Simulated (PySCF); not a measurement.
**Run report: C$_{4}$H$_{3}$F$_{3}$S, NMR shielding calculation**

System: C$_{4}$H$_{3}$F$_{3}$S, SMILES CC(=C=S)C(F)(F)F.
Method: GIAO PW91/6-31G* NMR shielding, non-relativistic, gas phase (PySCF 2.14.0).

Some settings of this run were made unusual or wrong on purpose. The geometry comes from this level: GFN2-xTB. Figures and captions count atoms from 1; the log counts them from 0 in places.

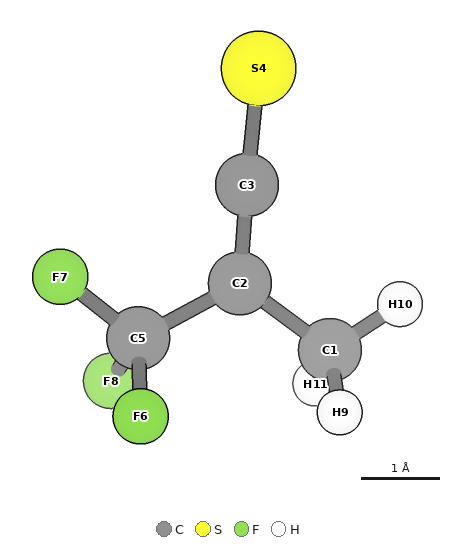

**Figure 1.** The structure (ball-and-stick view, seen at a tilt; atoms are numbered from 1 in the order of the input). Bond lengths as drawn: C–C 1.31 to 1.51 Å, C–F 1.34 to 1.35 Å, C–H 1.09 Å and C–S 1.55 Å.

**Input file**
```
{"job": {"kind": "nmr", "xc": "PW91", "basis": "6-31G*", "pop": true, "scf": {"guess": "1e", "max_cycle": 70}, "grid": 0}, "charge": 0, "multiplicity": 1}
C     -1.168088     0.647198     0.378003
C      0.207781     0.257878    -0.099080
C      1.111910     1.111460    -0.500325
S      2.155551     2.155711    -0.965777
C      0.492450    -1.215170    -0.088484
F     -0.370385    -1.899499    -0.861851
F      1.720417    -1.522389    -0.520264
F      0.374529    -1.741498     1.144438
H     -1.922052     0.178349    -0.253381
H     -1.284844     1.725494     0.338431
H     -1.311844     0.305136     1.402325
```

The first line tells a small driver script what to run in PySCF; the rest is the geometry in Å.

Run on 1 CPU thread, shared host.

Command:
```bash
OMP_NUM_THREADS=1 python <driver script> task.json out
```

**Output**
```
final grid: 11088 points
cycle   1  E = -652.9849995960  dE =  1.349e+02  |g| = 1.103e+01  |ddm| = 9.069e+01
cycle   2  E = -452.3890892738  dE =  2.006e+02  |g| = 1.664e+01  |ddm| = 9.595e+01
cycle   3  E = -799.4365381421  dE = -3.470e+02  |g| = 1.006e+01  |ddm| = 2.249e+01
cycle   4  E = -819.0252478934  dE = -1.959e+01  |g| = 8.376e+00  |ddm| = 4.881e+01
cycle   5  E = -836.0820308537  dE = -1.706e+01  |g| = 5.912e+00  |ddm| = 4.608e+01
cycle   6  E = -835.0257669991  dE =  1.056e+00  |g| = 5.909e+00  |ddm| = 6.758e+00
cycle   7  E = -835.5852002217  dE = -5.594e-01  |g| = 5.596e+00  |ddm| = 6.138e+00
cycle   8  E = -847.0898874769  dE = -1.150e+01  |g| = 3.885e+00  |ddm| = 9.870e+00
cycle   9  E = -834.9874865432  dE =  1.210e+01  |g| = 6.153e+00  |ddm| = 7.641e+00
cycle  10  E = -812.8811903360  dE =  2.211e+01  |g| = 8.791e+00  |ddm| = 3.321e+01
cycle  11  E = -851.0022756983  dE = -3.812e+01  |g| = 1.689e+00  |ddm| = 3.231e+01
cycle  12  E = -850.7787568463  dE =  2.235e-01  |g| = 2.034e+00  |ddm| = 3.274e+00
cycle  13  E = -851.6368203637  dE = -8.581e-01  |g| = 6.690e-01  |ddm| = 2.282e+00
cycle  14  E = -851.7810611192  dE = -1.442e-01  |g| = 1.617e-01  |ddm| = 7.402e-01
cycle  15  E = -851.7855097786  dE = -4.449e-03  |g| = 1.029e-01  |ddm| = 2.804e-01
cycle  16  E = -851.7875544546  dE = -2.045e-03  |g| = 5.277e-02  |ddm| = 1.332e-01
cycle  17  E = -851.7881859534  dE = -6.315e-04  |g| = 2.059e-02  |ddm| = 6.853e-02
cycle  18  E = -851.7882750445  dE = -8.909e-05  |g| = 8.266e-03  |ddm| = 2.836e-02
cycle  19  E = -851.7882953971  dE = -2.035e-05  |g| = 2.194e-03  |ddm| = 1.066e-02
cycle  20  E = -851.7882963418  dE = -9.447e-07  |g| = 6.565e-04  |ddm| = 2.512e-03
cycle  21  E = -851.7882963491  dE = -7.300e-09  |g| = 6.375e-04  |ddm| = 9.592e-04
cycle  22  E = -851.7882964240  dE = -7.493e-08  |g| = 1.090e-04  |ddm| = 5.894e-04
cycle  23  E = -851.7882964275  dE = -3.447e-09  |g| = 2.442e-05  |ddm| = 1.271e-04
cycle  24  E = -851.7882964276  dE = -8.640e-11  |g| = 1.443e-05  |ddm| = 3.722e-05
converged SCF energy = -851.7882964276

GIAO shielding tensors (ppm)
atom      isotropic    diamagn.    paramagn.     s11        s22        s33       span
  0 C      178.152     250.334     -72.181    167.537    177.163    189.758     22.221
  1 C      120.720     263.859    -143.139     56.522    137.680    167.957    111.436
  2 C      -45.137     253.305    -298.442   -140.061    -17.184     21.835    161.896
  3 S      186.423    1062.037    -875.614   -207.566    148.638    618.198    825.764
  4 C       58.573     241.113    -182.540     43.962     60.917     70.839     26.877
  5 F      247.218     473.388    -226.170    173.656    246.609    321.390    147.734
  6 F      256.771     471.795    -215.024    183.698    236.246    350.370    166.673
  7 F      247.506     473.427    -225.921    173.988    246.803    321.726    147.738
  8 H       30.271      29.786       0.485     25.623     28.966     36.224     10.601
  9 H       30.627      29.622       1.005     26.675     29.043     36.162      9.487
 10 H       30.271      29.790       0.481     25.623     28.964     36.227     10.604
```

**What the run reported**

```csv
quantity,value
outcome,converged
total energy,−851.788296 hartree
HOMO,−5.62 eV
LUMO,−3.36 eV
dipole moment,1.83 D
"isotropic shielding, C",−45.1 to 178.2 ppm
"isotropic shielding, S",186.4 ppm
"isotropic shielding, F",247.2 to 256.8 ppm
"isotropic shielding, H",30.3 to 30.6 ppm
wall time,23 s
peak memory,0.65 GiB
```

Some settings of this run were drawn to be unusual or wrong; see grid = 0. It converged; results that depend on the unusual settings are not reference values.

Hardware used: one thread of Intel Xeon Platinum 8488C. The machine was shared with other jobs.
